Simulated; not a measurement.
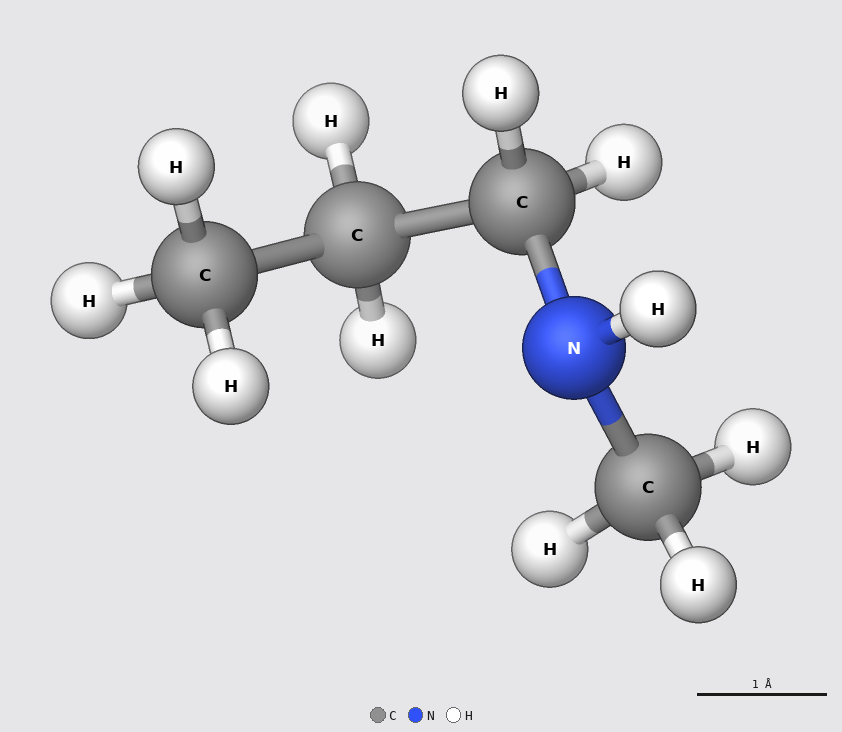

Starting geometry of the run.

Input file:

```yaml
crystal:
  periodic: [false, false, false]
  atoms:
    - {symbol: C, position_ang: [-1.086151, 0.747773, 1.486074]}
    - {symbol: C, position_ang: [0.330646, 0.713738, 0.941831]}
    - {symbol: C, position_ang: [0.708299, -0.632220, 0.339624]}
    - {symbol: N, position_ang: [-0.143974, -1.007771, -0.772598]}
    - {symbol: C, position_ang: [0.129770, -0.284264, -1.993695]}
    - {symbol: H, position_ang: [-1.806284, 0.503847, 0.703270]}
    - {symbol: H, position_ang: [-1.334232, 1.731848, 1.890274]}
    - {symbol: H, position_ang: [-1.213968, 0.015233, 2.288641]}
    - {symbol: H, position_ang: [1.047988, 0.940517, 1.737538]}
    - {symbol: H, position_ang: [0.461108, 1.501044, 0.191531]}
    - {symbol: H, position_ang: [1.775023, -0.606377, 0.050867]}
    - {symbol: H, position_ang: [0.605084, -1.402558, 1.111244]}
    - {symbol: H, position_ang: [-0.063118, -2.000605, -0.940311]}
    - {symbol: H, position_ang: [1.193121, -0.299133, -2.289582]}
    - {symbol: H, position_ang: [-0.166903, 0.762356, -1.890264]}
    - {symbol: H, position_ang: [-0.459310, -0.706228, -2.810142]}
basis:
  gaussian: {orbitals: "6-31G*"}
hamiltonian: {xc: {name: BLYP}}
md: {timestep: 1 fs, n_steps: 30, ensemble: nvt_langevin, temperature: 300, initial_velocities: maxwell_boltzmann, friction: 0.01, seed: 530}
```

It was started with:

```sh
dft run in.yaml --threads 4 --pin off --events-out ev --progress --plain --max-ram 10444MiB
```

What the program printed (its end):

```
mean field -5813.27296697 eV, -213.6338411581 hartree, gradient 1.4e-5 eV, S^2 0.000000; 0 other end points of the search recorded, 0 dependent functions left out
the calculation of the forces begins
reference -5813.27326157 eV, -213.6338519846 hartree; 21, 21 occupied and 76, 76 virtual orbitals, 1340 factors
1340 factors; their error is unknown
mean field -5813.27296697 eV, -213.6338411581 hartree, gradient 1.4e-5 eV, S^2 0.000000; 1 other end points of the search recorded, 0 dependent functions left out
the calculation of the forces begins
reference -5813.27326157 eV, -213.6338519846 hartree; 21, 21 occupied and 76, 76 virtual orbitals, 1340 factors
md step    30: t =    30.00 fs  T =   160.7 K  F+E_penalty+E_count = -5813.27296697 eV  E_kin = 0.332265 eV  (49 SCF iters)
Total energy: -5813.27326157 eV, -213.6338519846 hartree
Atom 0 at    -1.116014     0.812674     1.483452 Å, force     0.658051    -0.031686    -0.876449 eV/Å
Atom 1 at     0.327204     0.774024     0.935414 Å, force    -1.978243    -0.211493    -3.090202 eV/Å
Atom 2 at     0.746585    -0.574456     0.322621 Å, force     0.181615     0.301771     1.122101 eV/Å
Atom 3 at    -0.098759    -1.004276    -0.762950 Å, force    -0.928263    -0.128978     0.229269 eV/Å
Atom 4 at     0.074280    -0.370057    -2.049765 Å, force     1.261402     0.368588     0.534175 eV/Å
Atom 5 at    -1.821141     0.674968     0.610342 Å, force     0.223895     0.353663     1.039905 eV/Å
Atom 6 at    -1.168802     1.793346     2.017070 Å, force    -0.819964    -0.602463    -0.136932 eV/Å
Atom 7 at    -1.177631    -0.063935     2.146437 Å, force    -0.588183     0.226427     0.379715 eV/Å
Atom 8 at     0.970941     1.072418     1.680496 Å, force     2.061512     0.681239     1.939834 eV/Å
Atom 9 at     0.403604     1.517855     0.089422 Å, force     0.105475    -0.092351     0.667719 eV/Å
Atom 10 at     1.803998    -0.469771     0.064626 Å, force     0.797680    -0.137383    -0.321895 eV/Å
Atom 11 at     0.682155    -1.362234     1.096632 Å, force     0.058909     0.008318     0.066444 eV/Å
Atom 12 at     0.085128    -1.974819    -0.903435 Å, force    -0.081953    -1.338525    -0.021809 eV/Å
Atom 13 at     1.044413    -0.670702    -2.536992 Å, force    -0.332954     0.454972    -0.135628 eV/Å
Atom 14 at     0.036368     0.703044    -1.865275 Å, force     0.213052     0.495814    -0.404736 eV/Å
Atom 15 at    -0.760194    -0.621339    -2.662747 Å, force    -0.832031    -0.347912    -0.991511 eV/Å
Dipole moment:     0.177425    -0.095147    -0.082685 e Å
```

The run converged.

Run time: the run behind this (16 atoms in its input) took 21 s (wall time) on 4 threads of Intel Xeon Platinum 8581C. The host was shared, and the program was a development build.
